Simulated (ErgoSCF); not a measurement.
# One shape, several levels: BNH3O (SMILES N[B]O)

We compute a comparison of 4 runs (UHF/STO-3G, UHF/def2-SVP, UHF/6-311G**, UPBE0/def2-SVP) of BNH3O. 

Program for the calculation: ErgoSCF 3.8.

### Step 1. Starting point

BNH3O has 6 atoms, charge 0, and is taken as a doublet. As SMILES, `N[B]O`. Geometry: relaxed at PBE0-D4/def2-TZVP. This is one conformer, not always the lowest.

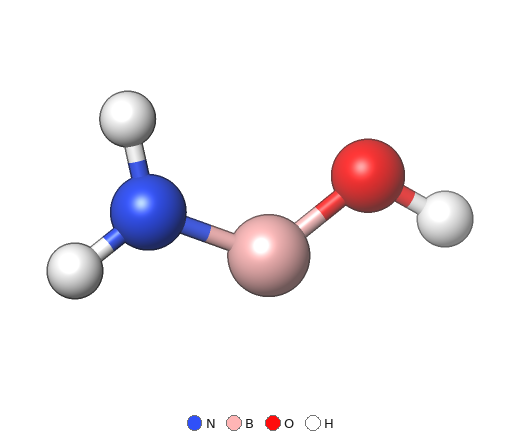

Viewed from a chosen angle; nitrogen blue, boron pink, oxygen red, hydrogen white.

### Step 2. The energy at UHF/STO-3G (run 1)

input.ego reads:

```
set_nthreads(1)
basis = "STO-3G"
scf.use_diagonalization = 1
scf.max_number_of_iterations = 120
spin_polarization = 1
tmpdir = "."
scf.output_mulliken_pop = 1
molecule_inline Angstrom
N  -0.781300 0.184600 -0.560400
B  0.032600 -0.490400 0.341500
O  1.270200 -0.047100 0.684600
H  -1.694900 -0.139800 -0.815500
H  -0.498900 1.042700 -1.012000
H  1.714300 -0.614000 1.315700
EOF
run "HF"
```

The basis set STO-3G is read from a file made from the Basis Set Exchange's data (not shown).

On the command line:

```console
$ ergo input.ego
```

The program printed:

```text
[...]
INSC SCF_general constructor, number of basis functions: 18
[...]
INSC Energy   1 =       -123.64421162007
[...]
INDE E_LUMO =          0.34057547752
[...]
INSC Energy  13 =       -153.69936008892  ( diff     -0.000000000024187 )
[...]
RESC CONVERGED after  13 iterations.
RESC FINAL ENERGY:       -153.69936008892
RESC FINAL <S2> =          0.75418810484
[...]
INSC SCF: dipole_moment_x [atomic units] =      -0.21163771
INSC SCF: dipole_moment_y [atomic units] =      -0.24040563
INSC SCF: dipole_moment_z [atomic units] =       0.05641327
[...]
```

Wall time 1.4 s (1 thread of AMD EPYC 7B13 (Zen 3), shared host); peak memory 0.26 GiB.

### Step 3. The energy at UHF/def2-SVP (run 2)

ergo.in reads:

```
set_nthreads(1)
molecule_inline Angstrom
N       -0.781300       0.184600      -0.560400
B        0.032600      -0.490400       0.341500
O        1.270200      -0.047100       0.684600
H       -1.694900      -0.139800      -0.815500
H       -0.498900       1.042700      -1.012000
H        1.714300      -0.614000       1.315700
EOF
tmpdir = "."
basis = "def2-SVP"
spin_polarization = 1
scf.output_mulliken_pop = 1
charge = 0
scf.max_number_of_iterations = 120
scf.use_diagonalization = 1
run "HF"
```

The basis set def2-SVP is read from a file made from the Basis Set Exchange's data (not shown).

On the command line:

```console
$ ergo ergo.in
```

The program printed:

```text
[...]
INSC SCF_general constructor, number of basis functions: 57
[...]
INSC Energy   1 =        -57.02160388973
[...]
INDE E_LUMO =          0.11971087752
[...]
INSC Energy  17 =       -155.66168396235  ( diff     -0.000000000006139 )
[...]
RESC CONVERGED after  17 iterations.
RESC FINAL ENERGY:       -155.66168396235
RESC FINAL <S2> =          0.75383270574
[...]
INSC SCF: dipole_moment_x [atomic units] =      -0.20564735
INSC SCF: dipole_moment_y [atomic units] =      -0.04525328
INSC SCF: dipole_moment_z [atomic units] =      -0.07697195
[...]
```

Wall time 16 s (1 thread of AMD EPYC 7B13 (Zen 3), shared host); peak memory 0.26 GiB.

Run 3 isn't shown in full; the table further down has it.

### Step 4. A single-point energy at UPBE0/def2-SVP (run 4)

input.ego reads:

```
set_nthreads("env")
molecule_inline
N  -1.47644302 0.34884344 -1.05900252
B  0.06160507 -0.92672169 0.64534147
O  2.40033012 -0.08900610 1.29370650
H  -3.20289681 -0.26418371 -1.54107165
H  -0.94278436 1.97041743 -1.91240284
H  3.23955750 -1.16029184 2.48631266
EOF
XC.radint = 1e-11
tmpdir = "."
scf.max_number_of_iterations = 120
XC.sparse_mode = 0
scf.output_mulliken_pop = 1
spin_polarization = 1
XC.angint = 41
scf.use_diagonalization = 1
basis = "def2-SVP"
run "PBE0"
```

The basis set def2-SVP is read from a file made from the Basis Set Exchange's data (not shown).

On the command line:

```console
$ ergo input.ego
```

The program printed:

```text
[...]
INDF Weighted mixed functional:
[...]
INSC Energy   1 =        -61.79673725158
[...]
INDE E_LUMO =         -0.01982047774
[...]
INSC Energy  17 =       -156.35398017490  ( diff     -0.000000000011198 )
[...]
RESC CONVERGED after  17 iterations.
RESC FINAL ENERGY:       -156.35398017490
RESC FINAL <S2> =          0.75249902848
[...]
INSC SCF: dipole_moment_x [atomic units] =      -0.13509375
INSC SCF: dipole_moment_y [atomic units] =       0.08344199
INSC SCF: dipole_moment_z [atomic units] =      -0.12976653
[...]
```

Wall time 22 s (1 thread of AMD EPYC 7B13 (Zen 3), shared host); peak memory 0.26 GiB.

### Step 5. All runs side by side

```
run           level  integration grid  radint  energy (Eh)  dipole moment (D)   ⟨S²⟩  wall time
  1      UHF/STO-3G                 –       –  -153.699360               0.83  0.754      1.4 s
  2    UHF/def2-SVP                 –       –  -155.661684               0.57  0.754       16 s
  3    UHF/6-311G**                 –       –  -155.822563               0.57  0.754       28 s
  4  UPBE0/def2-SVP             Turbo   1e-11  -156.353980               0.52  0.752       22 s
```

### Step 6. What came out

| quantity | value |
| --- | --- |
| run 4: total energy | -156.35398 Eh |
| run 4: dipole moment | 0.52 D |
| run 4: ⟨S²⟩ | 0.752 |

**Reading.** The dipole moment (its size) runs from 0.52 D (UPBE0/def2-SVP) to 0.83 D (UHF/STO-3G). The two ends differ in method and basis. In run 1 the basis is minimal, so the values are rough. All runs together took 66 s, the longest 28 s.
